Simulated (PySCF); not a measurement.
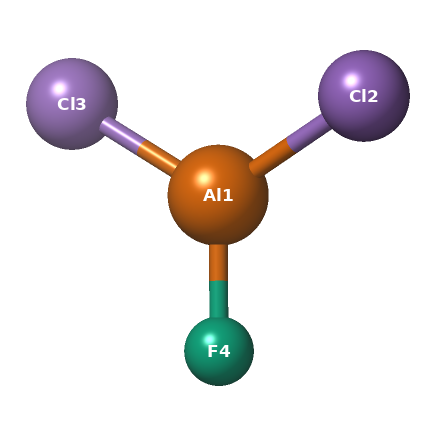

The computed structure is the end point of a PBE0-D3(BJ)/def2-SVP optimisation. No frequency run is at hand to confirm it as a minimum. Electric field gradients from the ground-state density, B3LYP/pcJ-1 (PySCF 2.14.0), non-relativistic apart from any core potentials.

Give the largest field-gradient component, the quadrupole coupling constant and the asymmetry for 27Al at Al1 (Q = 146.6 mb), 35Cl at Cl2 (Q = −81.7 mb).

```tsv
atom	V_zz (a.u.)	e²qQ/h (MHz)	η
Al1	0.902	31.1	0.17
Cl2	1.619	−31.1	0.30
```

Timing: the B3LYP/pcJ-1 indirect spin-spin coupling run behind this (4 atoms in its input) needed 7.2 s on one thread (processor not recorded).
